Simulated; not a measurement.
C$_{6}$H$_{16}$AlN

Input file:

```
crystal:
  periodic: [false, false, false]
  atoms:
    - {symbol: C, position_ang: [2.084217, 1.266211, -1.516537]}
    - {symbol: C, position_ang: [1.471574, 0.322655, -0.484256]}
    - {symbol: C, position_ang: [2.208057, 0.437061, 0.853764]}
    - {symbol: Al, position_ang: [-0.472577, 0.584245, -0.257866]}
    - {symbol: N, position_ang: [-1.192948, 2.066871, -0.917422]}
    - {symbol: C, position_ang: [-1.666871, -0.722425, 0.616678]}
    - {symbol: C, position_ang: [-2.203336, -1.713852, -0.420482]}
    - {symbol: C, position_ang: [-1.009065, -1.469958, 1.774696]}
    - {symbol: H, position_ang: [3.160408, 1.087540, -1.636747]}
    - {symbol: H, position_ang: [1.623825, 1.161140, -2.503025]}
    - {symbol: H, position_ang: [1.971361, 2.313538, -1.216072]}
    - {symbol: H, position_ang: [1.607118, -0.707980, -0.843954]}
    - {symbol: H, position_ang: [1.834511, -0.270634, 1.599205]}
    - {symbol: H, position_ang: [2.112042, 1.441343, 1.280974]}
    - {symbol: H, position_ang: [3.282580, 0.247661, 0.735552]}
    - {symbol: H, position_ang: [-0.691824, 2.771047, -1.434707]}
    - {symbol: H, position_ang: [-2.162941, 2.325938, -0.837683]}
    - {symbol: H, position_ang: [-2.523494, -0.160880, 1.014193]}
    - {symbol: H, position_ang: [-2.890858, -2.437508, 0.036146]}
    - {symbol: H, position_ang: [-1.395392, -2.296899, -0.877281]}
    - {symbol: H, position_ang: [-2.745279, -1.218217, -1.231577]}
    - {symbol: H, position_ang: [-0.125551, -2.026166, 1.443381]}
    - {symbol: H, position_ang: [-0.685965, -0.798903, 2.575984]}
    - {symbol: H, position_ang: [-1.694589, -2.202228, 2.220337]}
basis:
  gaussian: {orbitals: def2-TZVPP}
hamiltonian: {xc: pbe0, dispersion: d4}
output: {orbitals: {seedname: orbitals}}
```

Run with:

```sh
dft run in.yaml --threads 4 --pin off --events-out ev --progress --plain --max-ram 66560MiB --backend cuda --devices 0, --max-vram 37GiB
```

Geometry: PBE0-D4/def2-TZVP.

Computed with RKS PBE0-D4/def2-TZVPP.

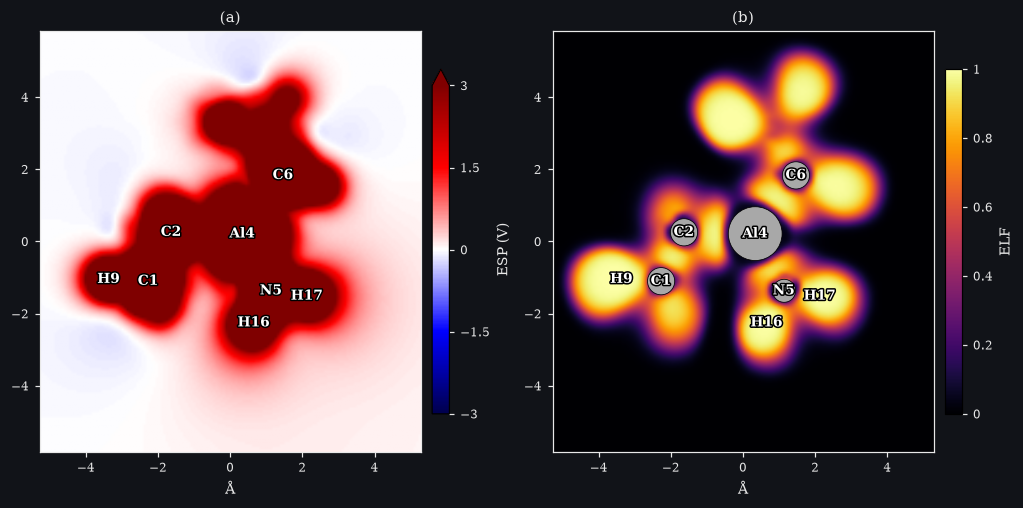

Figure 1. (a) molecular electrostatic potential; (b) ELF on the plane of atoms Al4, N5 and H16. Grey discs cover the atomic cores in the ELF map.

What do the fields say about this system?

- The section cuts through C, Al, N and H sites.
- C–C (1.53 Å): the ELF peaks at about 0.95 between the atoms; a covalent bond.
- Al–N (1.78 Å): the ELF peaks at about 0.90 in the valence shell of N, 0.6 Å from its nucleus, and is about 0.60 at the midpoint.
- C–Al (1.97 Å): the ELF peaks at about 0.95 between the atoms; a polar covalent bond.
- N–H (1.01 Å): the ELF climbs to about 1 towards the hydrogen, as it does in any bond to H: a covalent bond by its length.
- C–H (1.10 Å): the ELF climbs to about 1 towards the hydrogen (an ordinary covalent bond to hydrogen).
- The potential has no marked negative region in this plane.

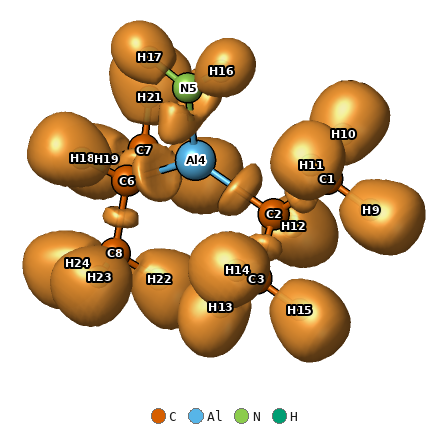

Figure 2. Isosurface of the electron localisation function at 0.85 (orange), seen at an oblique angle. Only the valence region is drawn (cores and ρ < 0.01 e/Å³ removed).

Describe the localisation domains.

At this value the surface marks out two regions between bonded Al–C atoms (shared pairs), four regions between bonded C–C atoms (shared pairs), 16 regions around hydrogen nuclei and one lobe of the valence shell of N pointing towards Al.

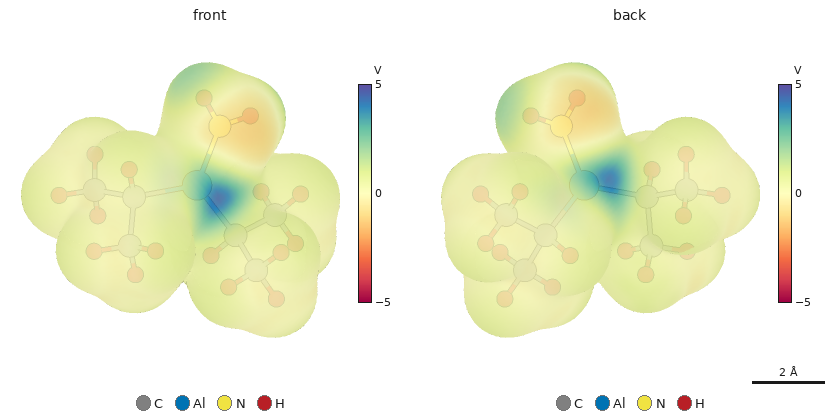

Figure 3. The electrostatic potential painted on the density surface at 0.004 e/bohr³, seen from the front and from behind; the colour scale runs from red (negative) to blue (positive).

Which sites attract a positive test charge, and which a negative one?

A positive charge is drawn to the negative regions and a negative charge to the positive ones. The most negative region (about −1.1 V) lies over N5, the most positive (about +4.0 V) over Al4. N5 is a likely acceptor of a hydrogen bond.

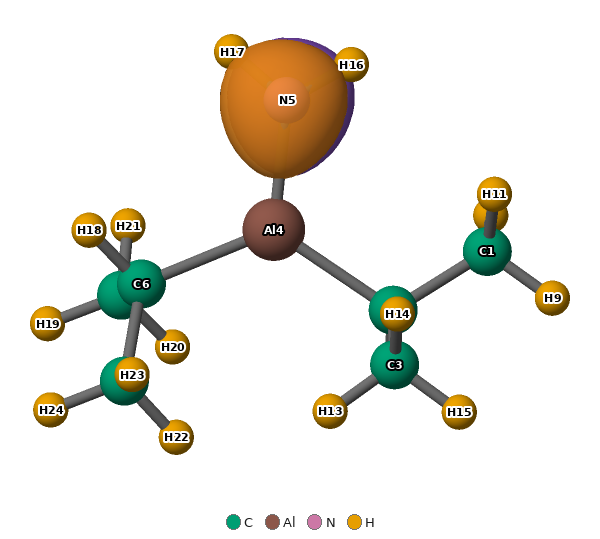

Figure 4. The HOMO−1 at ±0.2 Å⁻³ᐟ² (orange and purple are the two phases), seen at a tilt.

What is the character of this orbital?

Its weight (Hirshfeld) is mainly on N5 (about 70 %) and Al4 (about 15 %); largely a lone pair of N5. Its energy is −7.22 eV.

The PBE0-D4/def2-TZVPP single point behind this (24 atoms in its input) took 2.4 s on one NVIDIA H100 GPU, with 4 threads of AMD EPYC 7R13. The host and GPU were shared with other jobs. The program was a development build.
